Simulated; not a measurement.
## Single-point calculation, with input and output: SiCl

The run: single-point calculation of SiCl, multiplicity 2, SMILES [Si]Cl. Method and program: CCSDT/ANO-RCC-VDZP, UHF, sfX2C.

Some settings of this run were made unusual or wrong on purpose.

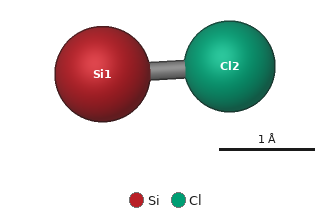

**Figure 1.** The structure (ball-and-stick view, seen at an oblique angle; atoms are numbered from 1 in the order of the input).

## Input file
```yaml
crystal:
  periodic: [false, false, false]
  atoms:
    - symbol: Si
      position_ang: [0.573176, -0.190879, 0.293878]
    - symbol: Cl
      position_ang: [-0.573176, 0.190879, -0.293878]
basis:
  gaussian:
    orbitals: ANO-RCC-VDZP.json
magnetization:
  spin_polarized: true
  initial_magnetization: 1
hamiltonian:
  pseudopotentials: {relativity: scalar}
correlation:
  method: ccsdt
  frozen_orbitals: {Cl: 5, Si: 5}
```

Launched with:
```bash
dft run input.yaml --threads 1 --pin off --max-ram 3480MiB --events-out events.jsonl --progress --plain --runs-dir runs
```

## Output
```
Functional definition: HF
  name "HF"
  exchange = exact_x
  correlation = 0
754 factors; integrals over basis functions are off by at most 1.3e-7 eV
mean field evaluation 1: about -20403.0474 eV, gradient 6.8e0 eV
mean field evaluation 2: about -20403.0491 eV, gradient 6.8e0 eV
mean field evaluation 4: about -20403.4642 eV, gradient 6.7e-1 eV
mean field evaluation 8: about -20403.4733 eV, gradient 3.9e-4 eV
mean field evaluation 16: about -20403.4712 eV, gradient 9.2e-2 eV
mean field evaluation 32: about -20403.4712 eV, gradient 3.4e-1 eV
mean field evaluation 64: about -20403.4733 eV, gradient 1.2e-2 eV
mean field -20403.47326483 eV, -749.8138125117 hartree, gradient 2.5e-6 eV, S^2 0.773058; 5 other end points of the search recorded, 0 dependent functions left out
determinant -20403.47326483 eV, -749.8138125117 hartree, with singles and doubles -20409.55130559 eV, -750.0371763897 hartree
determinant -20400.43800378 eV, -749.7022687252 hartree, with singles and doubles -20406.67705706 eV, -749.9315497044 hartree
10 core orbitals not correlated: weight in the atoms' cores, before any rotation towards them, 0.999 or more for the frozen orbitals, at most 0.001 for the correlated occupied ones
reference -20403.47326483 eV, -749.8138125117 hartree; 6, 5 occupied and 20, 21 virtual orbitals, 754 factors
second order -5.32922217 eV of doubles, -0.00000000 eV of singles
cycle   1  -5.84066960 eV  change   -5.1e-1 eV  update   7.3e-2
cycle   2  -6.20469742 eV  change   -3.6e-1 eV  update   3.3e-2
cycle   3  -6.25833180 eV  change   -5.4e-2 eV  update   1.3e-2
cycle   4  -6.24933714 eV  change    9.0e-3 eV  update   5.0e-3
cycle   5  -6.25072751 eV  change   -1.4e-3 eV  update   1.7e-3
cycle   6  -6.25129255 eV  change   -5.7e-4 eV  update   6.5e-4
cycle   7  -6.25116632 eV  change    1.3e-4 eV  update   1.8e-4
cycle   8  -6.25122180 eV  change   -5.5e-5 eV  update   7.1e-5
cycle   9  -6.25122364 eV  change   -1.8e-6 eV  update   2.3e-5
cycle  10  -6.25120596 eV  change    1.8e-5 eV  update   8.8e-6
cycle  11  -6.25121386 eV  change   -7.9e-6 eV  update   3.2e-6
cycle  12  -6.25121434 eV  change   -4.8e-7 eV  update   1.3e-6
cycle  13  -6.25121576 eV  change   -1.4e-6 eV  update   4.7e-7
cycle  14  -6.25121584 eV  change   -8.6e-8 eV  update   1.6e-7
Total energy: -20409.72448067 eV, -750.0435404566 hartree
Relativity: scalar
```

## Outcome

| quantity | value |
| --- | --- |
| outcome | converged |
| total energy | −750.043540 hartree |
| SCF energy | −749.813813 hartree |
| MP2 energy | −750.009658 hartree |
| correlation energy | −0.229728 hartree |
| basis functions | 36 |
| T1 diagnostic | 0.014 |
| ⟨S²⟩ | 0.773 |
| SCF solution under orbital rotations | stable |
| hardware | 1 thread of Arm Neoverse V2, 24 GiB of memory available, shared host |
| wall time | 4.5 s |
| peak memory | 0.12 GiB |

## What went wrong

Some settings of this run were drawn to be unusual or wrong (scale set to 0.65 (from 1)). It converged; results that depend on the unusual settings are not reference values.
